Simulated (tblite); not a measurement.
## Dissociation calculation, with input and output: SiPH$_{5}$O$_{2}$

The run: dissociation calculation of SiPH$_{5}$O$_{2}$, SMILES O[SiH2]OP. Method and program: GFN1-xTB, U-SCC (tblite 0.8.0).

The geometry comes from this level: PBE0-D4/def2-TZVP.

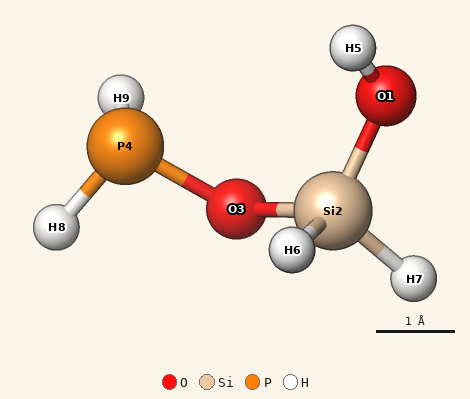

The structure (ball-and-stick view, seen at a tilt; atoms are numbered from 1 in the order of the input). Bond lengths as drawn: H–O 0.96 Å, H–P 1.42 Å, H–Si 1.47 to 1.49 Å, O–P 1.65 Å and O–Si 1.64 to 1.65 Å.

### Input file (script.py)
```python
import json
import numpy as np
from tblite.interface import Calculator
from rdkit import Chem

mol = Chem.MolFromMolFile("molecule.sdf", removeHs=False, sanitize=False)
symbols = [a.GetSymbol() for a in mol.GetAtoms()]
numbers = np.array([a.GetAtomicNum() for a in mol.GetAtoms()])
positions = mol.GetConformer().GetPositions() / 0.529177210903

def run(atoms, charge, uhf):
    xtb = Calculator("GFN1-xTB", numbers[atoms], positions[atoms], charge=charge, uhf=uhf)
    xtb.set("verbosity", 0)
    xtb.add("spin-polarization", 1.0)
    return xtb.singlepoint()

wfn = run(list(range(len(numbers))), 0, 0)
a, b = [0, 1, 4, 5, 6], [2, 3, 7, 8]  # atoms on either side of the bond
channels = [[0, 1, 0, 1], [1, 0, -1, 0], [-1, 0, 1, 0]]  # charge and unpaired electrons of a, then of b
print(f"whole molecule: E = {wfn.get('energy'):.8f} Eh")
print("fragment a:", " ".join(symbols[i] for i in a), "  fragment b:", " ".join(symbols[i] for i in b))
de = []
for qa, na, qb, nb in channels:
    ea, eb = run(a, qa, na).get("energy"), run(b, qb, nb).get("energy")
    de.append(float(ea + eb - wfn.get("energy")))
    print(f"a({qa:+d}, {na}) + b({qb:+d}, {nb}): E(a) = {ea:.6f}, E(b) = {eb:.6f} Eh, snapping energy {de[-1] * 2625.4996:.3f} kJ/mol")
out = {k: np.asarray(wfn.get(k)).tolist() for k in ("energy", "gradient", "charges", "dipole", "orbital-energies", "orbital-occupations")}
out.update(symbols=symbols, positions=(positions * 0.529177210903).tolist(), snap=de)
json.dump(out, open("results.json", "w"))
```

### File molecule.sdf
```

     RDKit          3D

  9  8  0  0  0  0  0  0  0  0999 V2000
   -0.3079    1.1443   -1.6429 O   0  0  0  0  0  0  0  0  0  0  0  0
    0.8177    0.5620   -0.6064 Si  0  0  0  0  0  4  0  0  0  0  0  0
    0.3024   -0.7781    0.2018 O   0  0  0  0  0  0  0  0  0  0  0  0
   -0.9422   -0.8349    1.2776 P   0  0  0  0  0  0  0  0  0  0  0  0
   -0.9987    1.7069   -1.2906 H   0  0  0  0  0  0  0  0  0  0  0  0
    1.1706    1.6053    0.3913 H   0  0  0  0  0  0  0  0  0  0  0  0
    1.9645    0.1235   -1.4211 H   0  0  0  0  0  0  0  0  0  0  0  0
   -0.3059   -1.5909    2.3026 H   0  0  0  0  0  0  0  0  0  0  0  0
   -1.6120   -1.9843    0.7706 H   0  0  0  0  0  0  0  0  0  0  0  0
  2  1  1  0
  3  2  1  0
  4  3  1  0
  5  1  1  0
  6  2  1  0
  7  2  1  0
  8  4  1  0
  9  4  1  0
M  END
$$$$
```

Hardware: 1 thread of Intel Xeon @ 2.50GHz (Skylake/Cascade Lake), 189 GiB of memory available, shared host.

Launch command:
```bash
python script.py
```

### The program's output
```
whole molecule: E = -16.76369626 Eh
fragment a: O Si H H H   fragment b: O P H H
a(+0, 1) + b(+0, 1): E(a) = -8.165236, E(b) = -8.381335 Eh, snapping energy 570.062 kJ/mol
a(+1, 0) + b(-1, 0): E(a) = -7.728305, E(b) = -8.658622 Eh, snapping energy 989.206 kJ/mol
a(-1, 0) + b(+1, 0): E(a) = -74.670968, E(b) = -7.752564 Eh, snapping energy -172389.871 kJ/mol
```

### Key numbers

- outcome: converged
- total energy: −16.763696 hartree
- basis functions: 36
- largest force: 1.603 eV/Å
- HOMO: −11.20 eV
- LUMO: −5.53 eV
- dipole moment: 2.42 D
- wall time: 0.68 s
- peak memory: 0.068 GiB

### Notes

These settings are looser than, or depart from, a standard set-up, so the numbers are not reference values for this system. The record of the run, not the program, notes: collapsed solution.
